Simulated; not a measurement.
## Geometry relaxation of SnSi30C32 (part 1 of 2)

SnSi30C32 (defect cell, 63 atoms in the cell), computed with DFT, PBEsol, PAW, plane waves.

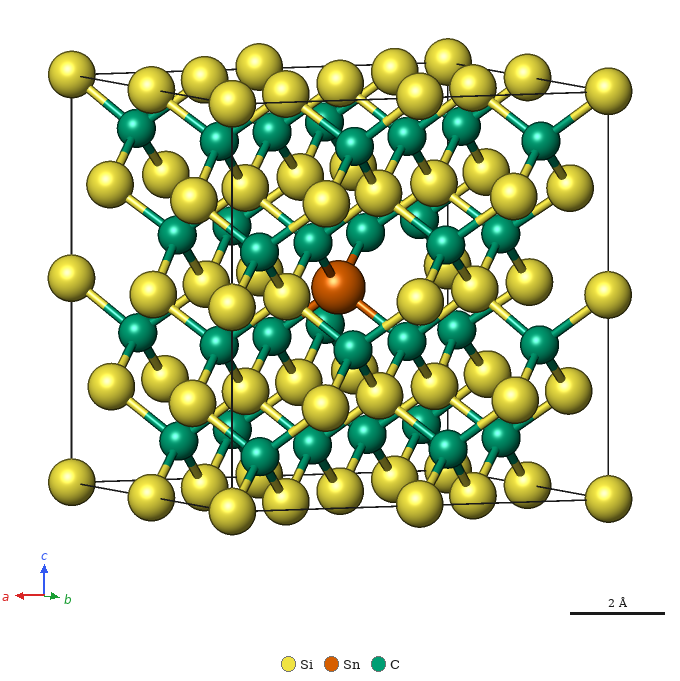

Fig. 1: The input geometry (ball-and-stick view of the cell of the calculation, seen at an oblique angle).

### Results in brief

| quantity | value |
| --- | --- |
| outcome | converged |
| electrons treated | 262 |
| free energy | −32494.2309 eV |
| Fermi energy | 9.893 eV |
| largest force (length of the vector) at the end | 0.010 eV/Å |
| hardware | 8 threads of Intel Xeon, 14 GiB of memory available, shared host |
| wall time | 22 s (CPU time 2.3 min) |
| peak memory | 1.2 GiB |

### Remarks

The k-point mesh is coarse for a cell of this size, so the results may not be converged.

### Input
```yaml
crystal:
  lattice:
    - [8.713706, 0.000000, 0.000000]
    - [0.000000, 8.713706, 0.000000]
    - [0.000000, 0.000000, 8.713706]
  atoms:
    - { symbol: Si, position: [0.999068, 0.000349, 0.000826] }
    - { symbol: Si, position: [0.000096, 0.000121, 0.501339] }
    - { symbol: Si, position: [0.000571, 0.499188, 0.998838] }
    - { symbol: Si, position: [0.997688, 0.504136, 0.497160] }
    - { symbol: Si, position: [0.502539, 0.003266, 0.004269] }
    - { symbol: Si, position: [0.499015, 0.999295, 0.499511] }
    - { symbol: Si, position: [0.500024, 0.502348, 0.999676] }
    - { symbol: Si, position: [0.246495, 0.248582, 0.002632] }
    - { symbol: Si, position: [0.253348, 0.751261, 0.998944] }
    - { symbol: Si, position: [0.249119, 0.752859, 0.505284] }
    - { symbol: Si, position: [0.751589, 0.247295, 0.997970] }
    - { symbol: Si, position: [0.748739, 0.251768, 0.496833] }
    - { symbol: Si, position: [0.749942, 0.749424, 0.999137] }
    - { symbol: Si, position: [0.749762, 0.754427, 0.502457] }
    - { symbol: Si, position: [0.248454, 0.003209, 0.251135] }
    - { symbol: Si, position: [0.250231, 0.997816, 0.750255] }
    - { symbol: Si, position: [0.247429, 0.498483, 0.248694] }
    - { symbol: Si, position: [0.248252, 0.496939, 0.746610] }
    - { symbol: Si, position: [0.750813, 0.998582, 0.246695] }
    - { symbol: Si, position: [0.749986, 0.002215, 0.747927] }
    - { symbol: Si, position: [0.750657, 0.500305, 0.251948] }
    - { symbol: Si, position: [0.751069, 0.499096, 0.750827] }
    - { symbol: Si, position: [0.002678, 0.254636, 0.253689] }
    - { symbol: Si, position: [0.005621, 0.253401, 0.749295] }
    - { symbol: Si, position: [0.997720, 0.748643, 0.247794] }
    - { symbol: Si, position: [0.996982, 0.755994, 0.745693] }
    - { symbol: Si, position: [0.500214, 0.245567, 0.248141] }
    - { symbol: Si, position: [0.496681, 0.246347, 0.751836] }
    - { symbol: Si, position: [0.500913, 0.749485, 0.251283] }
    - { symbol: Si, position: [0.504233, 0.750656, 0.748452] }
    - { symbol: Sn, position: [0.502190, 0.496723, 0.499162] }
    - { symbol: C, position: [0.122503, 0.123643, 0.124324] }
    - { symbol: C, position: [0.128877, 0.126671, 0.627320] }
    - { symbol: C, position: [0.123987, 0.623948, 0.127649] }
    - { symbol: C, position: [0.124748, 0.623546, 0.627991] }
    - { symbol: C, position: [0.625278, 0.123984, 0.127328] }
    - { symbol: C, position: [0.626981, 0.125104, 0.627127] }
    - { symbol: C, position: [0.627644, 0.628491, 0.125878] }
    - { symbol: C, position: [0.626134, 0.628720, 0.622121] }
    - { symbol: C, position: [0.373280, 0.373216, 0.125738] }
    - { symbol: C, position: [0.377470, 0.373484, 0.620885] }
    - { symbol: C, position: [0.371300, 0.873434, 0.125298] }
    - { symbol: C, position: [0.377885, 0.873718, 0.626134] }
    - { symbol: C, position: [0.873655, 0.372625, 0.124827] }
    - { symbol: C, position: [0.878628, 0.374615, 0.630532] }
    - { symbol: C, position: [0.872105, 0.874296, 0.122354] }
    - { symbol: C, position: [0.873711, 0.875158, 0.624436] }
    - { symbol: C, position: [0.377268, 0.121724, 0.377736] }
    - { symbol: C, position: [0.379410, 0.121963, 0.874024] }
    - { symbol: C, position: [0.376148, 0.628032, 0.372052] }
    - { symbol: C, position: [0.374951, 0.625319, 0.874770] }
    - { symbol: C, position: [0.878283, 0.127737, 0.372835] }
    - { symbol: C, position: [0.879926, 0.122647, 0.873821] }
    - { symbol: C, position: [0.874165, 0.625730, 0.377864] }
    - { symbol: C, position: [0.874712, 0.627500, 0.878314] }
    - { symbol: C, position: [0.134916, 0.373387, 0.374897] }
    - { symbol: C, position: [0.122995, 0.374084, 0.873847] }
    - { symbol: C, position: [0.128303, 0.873950, 0.373713] }
    - { symbol: C, position: [0.126529, 0.877894, 0.873746] }
    - { symbol: C, position: [0.624840, 0.369535, 0.373411] }
    - { symbol: C, position: [0.627314, 0.376456, 0.875297] }
    - { symbol: C, position: [0.624155, 0.873187, 0.376729] }
    - { symbol: C, position: [0.621462, 0.875541, 0.875736] }
  symmetry: { detect: false }
kpoints:
  mp_grid: { grid: [1, 1, 1], shift: [0.25, 0.25, 0.25] }
hamiltonian:
  xc: pbesol
scf:
  occupations: { method: fermi_dirac, width: 0.01 }
relax:
  f_tol: 0.03
  max_steps: 80
  escape_saddle: false
  adjacent_minimum: "off"
output:
  forces: true
  eigenvalues: true
  populations: true
```

Launch command:
```bash
dft run in.yaml --threads 8 --pin off --max-ram 13300MiB --runs-dir r --events-out ev --progress --plain
```

### What the program printed
```
Pseudopotentials: kind: paw
Functional definition: PBEsol
  exchange = pbesol_x
  correlation = pbesol_c
Crystal: 63 atoms, lattice volume = 661.620 Å³
Basis set: ecut = 420 eV, 13037 PW (Γ), exchange–correlation on 120×120×120 points (8 copies of the dense FFT grid, shifted against one another)
Bands: 194, of which v1, the nominal top of the filled ones, is band 131 counted from 1 (130 counted from 0)
Symmetry: 1 space group operations
k-points: 1
Non-local potential: Si, projectors of the file, l = 0: 2, l = 1: 2, l = 2: 2
Non-local potential: Sn, projectors of the file, l = 0: 2, l = 1: 2, l = 2: 2, l = 3: 2
Non-local potential: C, projectors of the file, l = 0: 2, l = 1: 2, l = 2: 1
PAW form: soft (Blöchl's): semilocal exchange-correlation on the pseudo side does not see the compensation charge
PAW frozen core: Si, regenerated for the run's functional, and the local potential with it (the file was generated under x = pbe(κ = 0.804, μ = 0.2195149727645171), c = pbe(β = 0.06672455060314922))
PAW frozen core: Sn, regenerated for the run's functional, and the local potential with it (the file was generated under x = pbe(κ = 0.804, μ = 0.2195149727645171), c = pbe(β = 0.06672455060314922))
PAW frozen core: C, regenerated for the run's functional, and the local potential with it (the file was generated under x = pbe(κ = 0.804, μ = 0.2195149727645171), c = pbe(β = 0.06672455060314922))
PAW one-centre angular grid: Si, 110 points (default); XC on 64 Gauss nodes
PAW one-centre angular grid: Sn, 590 points (default); XC on 64 Gauss nodes
PAW one-centre angular grid: C, 110 points (default); XC on 64 Gauss nodes
Initial density: superposition of atomic densities (neutral atoms: chi_scale 0, normalization atom), corrected by the library's trained network
Initial wavefunctions: pseudopotential atomic-orbital guess
Functional: x = pbesol(κ = 0.804, μ = 0.12345679012345678), c = pbesol(β = 0.046)
SCF iter   1: F=—  HF=-32491.211853 eV  |F-HF|=—  |Δ(HF+E_count)|=         —  Δρ=1.99e-2  dr2=6.89e0  ethr=1.77e-3  ⟨swp⟩=6.0  Hψ=901  notcnv=0  defer=50
preconditioner: auto → Resta (q_TF=auto, 2.338 Å⁻¹)  ε∞=4.7  [insulator: Δε(μ)=0.298 eV  Ē_g=12.226 eV  σ=0.010 eV  W_gap=1.00  n_scr=146 (ndim 8)  ℏωp=23.4 eV  f_vac=0.000  D(μ)=0.00/eV (n_scr^D=0)  ε∞_Penn≈4.7]
SCF iter   2: F=—  HF=-32490.917269 eV  |F-HF|=—  |Δ(HF+E_count)|=   2.95e-1  Δρ=2.18e-2  dr2=6.46e0  ethr=1.77e-3  ⟨swp⟩=3.0  Hψ=241  notcnv=0  defer=55
SCF iter   3: F=—  HF=-32490.364653 eV  |F-HF|=—  |Δ(HF+E_count)|=   5.53e-1  Δρ=1.23e-2  dr2=2.40e0  ethr=1.77e-3  ⟨swp⟩=2.0  Hψ=142  notcnv=0  defer=55
SCF iter   4: F=—  HF=-32490.383135 eV  |F-HF|=—  |Δ(HF+E_count)|=   1.85e-2  Δρ=1.65e-2  dr2=3.71e0  ethr=9.18e-4  ⟨swp⟩=1.0  Hψ=139  notcnv=0  defer=55
SCF iter   5: F=—  HF=-32490.333514 eV  |F-HF|=—  |Δ(HF+E_count)|=   4.96e-2  Δρ=1.51e-2  dr2=3.20e0  ethr=9.18e-4  ⟨swp⟩=1.0  Hψ=224  notcnv=0  defer=55
SCF iter   6: F=—  HF=-32490.385129 eV  |F-HF|=—  |Δ(HF+E_count)|=   5.16e-2  Δρ=1.45e-2  dr2=2.98e0  ethr=9.18e-4  ⟨swp⟩=2.0  Hψ=140  notcnv=0  defer=55
SCF iter   7: F=—  HF=-32490.327126 eV  |F-HF|=—  |Δ(HF+E_count)|=   5.80e-2  Δρ=1.35e-2  dr2=2.60e0  ethr=9.18e-4  ⟨swp⟩=1.0  Hψ=224  notcnv=0  defer=55
SCF iter   8: F=—  HF=-32490.263138 eV  |F-HF|=—  |Δ(HF+E_count)|=   6.40e-2  Δρ=7.49e-3  dr2=7.93e-1  ethr=9.18e-4  ⟨swp⟩=1.0  Hψ=139  notcnv=0  defer=55
SCF iter   9: F=—  HF=-32490.256246 eV  |F-HF|=—  |Δ(HF+E_count)|=   6.89e-3  Δρ=4.62e-3  dr2=3.09e-1  ethr=3.03e-4  ⟨swp⟩=1.0  Hψ=139  notcnv=0  defer=55
SCF iter  10: F=—  HF=-32490.255336 eV  |F-HF|=—  |Δ(HF+E_count)|=   9.10e-4  Δρ=4.53e-3  dr2=2.94e-1  ethr=1.18e-4  ⟨swp⟩=1.0  Hψ=139  notcnv=0  defer=55
SCF iter  11: F=—  HF=-32490.254279 eV  |F-HF|=—  |Δ(HF+E_count)|=   1.06e-3  Δρ=2.99e-3  dr2=1.31e-1  ethr=1.12e-4  ⟨swp⟩=1.0  Hψ=139  notcnv=0  defer=55
SCF iter  12: F=—  HF=-32490.253398 eV  |F-HF|=—  |Δ(HF+E_count)|=   8.81e-4  Δρ=1.02e-3  dr2=1.52e-2  ethr=5.01e-5  ⟨swp⟩=1.0  Hψ=139  notcnv=0  defer=55
SCF iter  13: F=—  HF=-32490.252988 eV  |F-HF|=—  |Δ(HF+E_count)|=   4.10e-4  Δρ=5.39e-4  dr2=4.27e-3  ethr=5.79e-6  ⟨swp⟩=1.0  Hψ=139  notcnv=0  defer=55
SCF iter  14: F=—  HF=-32490.252958 eV  |F-HF|=—  |Δ(HF+E_count)|=   3.00e-5  Δρ=1.43e-4  dr2=2.98e-4  ethr=1.63e-6  ⟨swp⟩=1.0  Hψ=139  notcnv=0  defer=55
SCF iter  15: F=-32490.252939 eV  HF=-32490.252955 eV  |F-HF|=1.61e-5  |Δ(HF+E_count)|=   2.46e-6  Δρ=3.62e-5  dr2=1.86e-5  ethr=8.59e-9  ⟨swp⟩=14.0  Hψ=1231  notcnv=0
SCF 1 converged in 15 iterations: F = -32490.252939 eV  dr2 = 1.86e-5
  greatest PAW one-centre occupation: 0.993 electrons in one spin orbital (limit 2), on the Sn atom at site 30 (counted from 0), in its partial waves of l = 2
relax step   1: F+E_penalty+E_count = -32490.25293914 eV  Δ(F+E_penalty+E_count) = +0.000e0 eV  max|allowed force component| = 5.925e0 eV/Å  Δτ_max = 0.0000 Å  (15 SCF iters, dr2 threshold 2.25e-5 eV, accepted)
Initial density: handed on by an earlier stage of this run
Initial wavefunctions: those handed on with the density
iter 1 solved again at ethr=5.89e-4 eV; its pass at ethr=3.10e-3 eV (dr2=1.54e0 eV) is discarded
SCF iter   1: F=—  HF=-32493.845369 eV  |F-HF|=—  |Δ(HF+E_count)|=         —  Δρ=1.38e-2  dr2=1.56e0  ethr=5.89e-4  ⟨swp⟩=1.0  Hψ=713  notcnv=0  defer=55
preconditioner: auto → Resta (q_TF=auto, 2.338 Å⁻¹)  ε∞=4.6  [insulator: Δε(μ)=0.188 eV  Ē_g=12.272 eV  σ=0.010 eV  W_gap=1.00  n_scr=146 (ndim 8)  ℏωp=23.4 eV  f_vac=0.000  D(μ)=0.03/eV (n_scr^D=0)  ε∞_Penn≈4.6]
SCF iter   2: F=—  HF=-32493.528158 eV  |F-HF|=—  |Δ(HF+E_count)|=   3.17e-1  Δρ=6.96e-3  dr2=4.08e-1  ethr=5.89e-4  ⟨swp⟩=3.0  Hψ=242  notcnv=0  defer=55
relax step   2: F+E_penalty+E_count = -32493.45049650 eV  Δ(F+E_penalty+E_count) = -3.198e0 eV  max|allowed force component| = 2.366e0 eV/Å  Δτ_max = 0.1982 Å  (8 SCF iters, dr2 threshold 1.00e-4 eV, accepted)
preconditioner: auto → Resta (q_TF=auto, 2.338 Å⁻¹)  ε∞=4.6  [insulator: Δε(μ)=0.390 eV  Ē_g=12.290 eV  σ=0.010 eV  W_gap=1.00  n_scr=146 (ndim 8)  ℏωp=23.4 eV  f_vac=0.000  D(μ)=0.00/eV (n_scr^D=0)  ε∞_Penn≈4.6]
relax step   3: F+E_penalty+E_count = -32494.18338555 eV  Δ(F+E_penalty+E_count) = -7.329e-1 eV  max|allowed force component| = 4.545e-1 eV/Å  Δτ_max = 0.1660 Å  (6 SCF iters, dr2 threshold 1.00e-4 eV, accepted)
preconditioner: auto → Resta (q_TF=auto, 2.338 Å⁻¹)  ε∞=4.6  [insulator: Δε(μ)=0.364 eV  Ē_g=12.290 eV  σ=0.010 eV  W_gap=1.00  n_scr=146 (ndim 8)  ℏωp=23.4 eV  f_vac=0.000  D(μ)=0.00/eV (n_scr^D=0)  ε∞_Penn≈4.6]
relax step   4: F+E_penalty+E_count = -32494.22371320 eV  Δ(F+E_penalty+E_count) = -4.033e-2 eV  max|allowed force component| = 2.601e-1 eV/Å  Δτ_max = 0.0630 Å  (6 SCF iters, dr2 threshold 1.29e-5 eV, accepted)
preconditioner: auto → Resta (q_TF=auto, 2.338 Å⁻¹)  ε∞=4.6  [insulator: Δε(μ)=0.326 eV  Ē_g=12.289 eV  σ=0.010 eV  W_gap=1.00  n_scr=146 (ndim 8)  ℏωp=23.4 eV  f_vac=0.000  D(μ)=0.00/eV (n_scr^D=0)  ε∞_Penn≈4.6]
relax step   5: F+E_penalty+E_count = -32494.22854099 eV  Δ(F+E_penalty+E_count) = -4.828e-3 eV  max|allowed force component| = 9.449e-2 eV/Å  Δτ_max = 0.0319 Å  (6 SCF iters, dr2 threshold 4.23e-6 eV, accepted)
preconditioner: auto → Resta (q_TF=auto, 2.338 Å⁻¹)  ε∞=4.6  [insulator: Δε(μ)=0.364 eV  Ē_g=12.287 eV  σ=0.010 eV  W_gap=1.00  n_scr=146 (ndim 8)  ℏωp=23.4 eV  f_vac=0.000  D(μ)=0.00/eV (n_scr^D=0)  ε∞_Penn≈4.6]
SCF iter   4: F=-32494.230871 eV  HF=-32494.230871 eV  |F-HF|=3.18e-7  |Δ(HF+E_count)|=   3.15e-6  Δρ=1.42e-5  dr2=1.10e-6  ethr=1.19e-8  ⟨swp⟩=3.0  Hψ=243  notcnv=0  defer=58
iter 5 did not close the SCF: its close was put off for the readings that it lacked (scf_convergence_deferred on its scf_iter line)
SCF iter   5: F=-32494.230871 eV  HF=-32494.230871 eV  |F-HF|=5.62e-8  |Δ(HF+E_count)|=   4.48e-8  Δρ=2.89e-6  dr2=8.39e-8  ethr=4.21e-10  ⟨swp⟩=2.0  Hψ=266  notcnv=0  defer=58
SCF iter   6: F=-32494.230871 eV  HF=-32494.230871 eV  |F-HF|=6.62e-10  |Δ(HF+E_count)|=   3.59e-9  Δρ=6.86e-7  dr2=2.93e-9  ethr=3.20e-11  ⟨swp⟩=8.0  Hψ=890  notcnv=0
SCF 6 converged in 6 iterations: F = -32494.230871 eV  dr2 = 2.93e-9
  greatest PAW one-centre occupation: 0.992 electrons in one spin orbital (limit 2), on the Sn atom at site 30 (counted from 0), in its partial waves of l = 2
relax step   6: F+E_penalty+E_count = -32494.23087106 eV  Δ(F+E_penalty+E_count) = -2.330e-3 eV  max|allowed force component| = 7.655e-3 eV/Å  Δτ_max = 0.0099 Å  (6 SCF iters, dr2 threshold 1.18e-6 eV, accepted)
iter 1 solved again at ethr=3.77e-12 eV; its pass at ethr=3.10e-3 eV (dr2=9.88e-9 eV) is discarded
SCF iter   1: F=—  HF=-32494.230763 eV  |F-HF|=—  |Δ(HF+E_count)|=         —  Δρ=1.50e-6  dr2=1.10e-8  ethr=3.77e-12  ⟨swp⟩=3.0  Hψ=581  notcnv=0
preconditioner: auto → Resta (q_TF=auto, 2.338 Å⁻¹)  ε∞=4.6  [insulator: Δε(μ)=0.358 eV  Ē_g=12.287 eV  σ=0.010 eV  W_gap=1.00  n_scr=146 (ndim 8)  ℏωp=23.4 eV  f_vac=0.000  D(μ)=0.00/eV (n_scr^D=0)  ε∞_Penn≈4.6]
SCF iter   2: F=—  HF=-32494.230871 eV  |F-HF|=—  |Δ(HF+E_count)|=   1.08e-4  Δρ=8.09e-7  dr2=3.58e-9  ethr=3.77e-12  ⟨swp⟩=2.0  Hψ=694  notcnv=0
iter 3 did not close the SCF: its close was put off for the readings that it lacked (scf_convergence_deferred on its scf_iter line)
SCF iter   3: F=-32494.230871 eV  HF=-32494.230871 eV  |F-HF|=5.46e-10  |Δ(HF+E_count)|=  3.64e-10  Δρ=5.26e-7  dr2=1.54e-9  ethr=1.37e-12  ⟨swp⟩=1.0  Hψ=136  notcnv=0
iter 4 did not close the SCF: its close was put off for the readings that it lacked (scf_convergence_deferred on its scf_iter line)
SCF iter   4: F=-32494.230871 eV  HF=-32494.230871 eV  |F-HF|=1.38e-10  |Δ(HF+E_count)|=  7.28e-11  Δρ=1.71e-7  dr2=1.87e-10  ethr=1.00e-12  ⟨swp⟩=2.0  Hψ=262  notcnv=0
iter 5 did not close the SCF: its close was put off for the readings that it lacked (scf_convergence_deferred on its scf_iter line)
SCF iter   5: F=-32494.230871 eV  HF=-32494.230871 eV  |F-HF|=1.09e-11  |Δ(HF+E_count)|=  4.37e-11  Δρ=7.94e-8  dr2=2.63e-11  ethr=1.00e-12  ⟨swp⟩=1.0  Hψ=136  notcnv=0
iter 6 did not close the SCF: its close was put off for the readings that it lacked (scf_convergence_deferred on its scf_iter line)
SCF iter   6: F=-32494.230871 eV  HF=-32494.230871 eV  |F-HF|=7.28e-12  |Δ(HF+E_count)|=  3.64e-12  Δρ=5.22e-8  dr2=1.16e-11  ethr=1.00e-12  ⟨swp⟩=1.0  Hψ=136  notcnv=0
SCF iter   7: F=-32494.230871 eV  HF=-32494.230871 eV  |F-HF|=1.09e-11  |Δ(HF+E_count)|=    0.00e0  Δρ=2.52e-8  dr2=2.97e-12  ethr=1.00e-12  ⟨swp⟩=1.0  Hψ=334  notcnv=0
SCF 7 converged in 7 iterations: F = -32494.230871 eV  dr2 = 2.97e-12
relax step   7: F+E_penalty+E_count = -32494.23087106 eV  Δ(F+E_penalty+E_count) = -7.494e-10 eV  max|allowed force component| = 7.652e-3 eV/Å  Δτ_max = 0.0000 Å  (7 SCF iters, accepted)
```

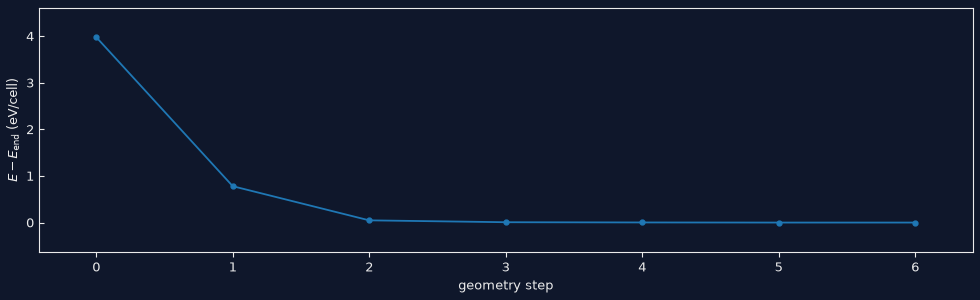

Fig. 2: Progress of the relaxation, step by step (the first geometry is step 0 here and step 1 in the log).
